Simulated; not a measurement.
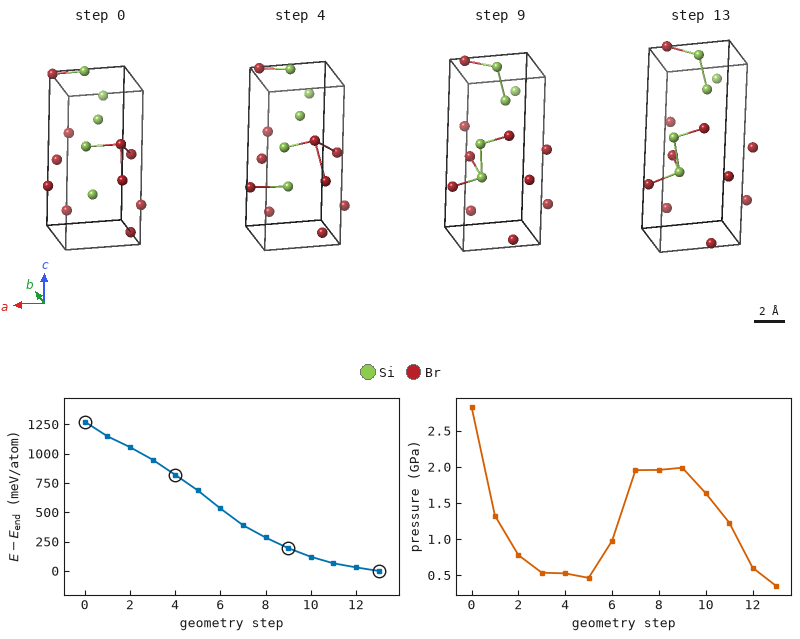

Frames of a relaxation of crystalline Si2Br3 (a generated structure, set up in P1) (coarse preliminary run), marked on the history of the run. A ball-and-stick model of the cell of the calculation, seen from a free direction.

Theory: DFT PBE, scalar-relativistic, plane waves, PAW. Set-up: plane-wave cutoff 420 eV; k-point mesh 4 × 4 × 2; occupations gaussian; smearing width 0.2 eV; no spin polarisation; cell and atoms relaxed; force threshold 0.025 eV/Å; at most 60 steps.

### What happens along the run?

The run was cut off at its time limit before the relaxation converged, so the last structure is only a point on the way. Over 13 geometry steps the energy falls by 1273 meV per atom. Largest force component: 3.5 eV/Å at the start, 0.31 eV/Å at the end. Pressure: 2.83 GPa at the start and 0.35 GPa at the end. A Br atom moves most relative to the cell: 1.50 Å roughly along [3 0 −1]. Largest moves by element: Br 1.50 Å, Si 1.48 Å. The drawn cell changes as follows: a 5.147 → 5.549 Å (+7.8 %), b 5.602 → 5.665 Å (+1.1 %), c 10.836 → 12.751 Å (+17.7 %), α 90.3° → 91.6°, β 91.1° → 93.3°, γ 90.6° → 91.7°; the volume changes by +28.0 %. Among the contacts that change: Br–Br 2.438 → 4.279 Å, Br–Si 3.776 → 2.298 Å, Br–Si 4.040 → 2.623 Å, Si–Si 3.776 → 2.439 Å. New bonds form, among them: Br–Si (3.57 → 2.30 Å), Br–Si (3.61 → 2.48 Å), Br–Si (3.69 → 2.56 Å), Br–Si (3.78 → 2.30 Å). Bonds break, among them: Br–Br (2.44 → 4.28 Å), Br–Br (2.51 → 3.62 Å), Br–Br (2.60 → 3.64 Å), Br–Br (2.70 → 3.87 Å). The space group stays P1 (No. 1). From step 0 to 4: a Si atom moves most (0.67 Å), volume +6.2 %, energy −453 meV per atom. From step 4 to 9: a Si atom moves most (0.81 Å), volume +7.5 %, energy −626 meV per atom. From step 9 to 13: a Br atom moves most (0.76 Å), volume +12.1 %, energy −195 meV per atom.

Limits of the set-up: layers or molecules are held without a dispersion correction, so their spacing is unreliable.

The PBE cell relaxation behind this (10 atoms in its input) was stopped at its time limit after 9.4 min of wall time on one thread of Intel Xeon at 2.5 GHz (Skylake/Cascade Lake), with a peak memory of 0.55 GiB. The command was `dft run input.yaml --threads 1 --pin off --max-ram 2560MiB --backend cpu --events-out ev --progress --plain --runs-dir out`. The host was shared with other jobs. The program was a development build.
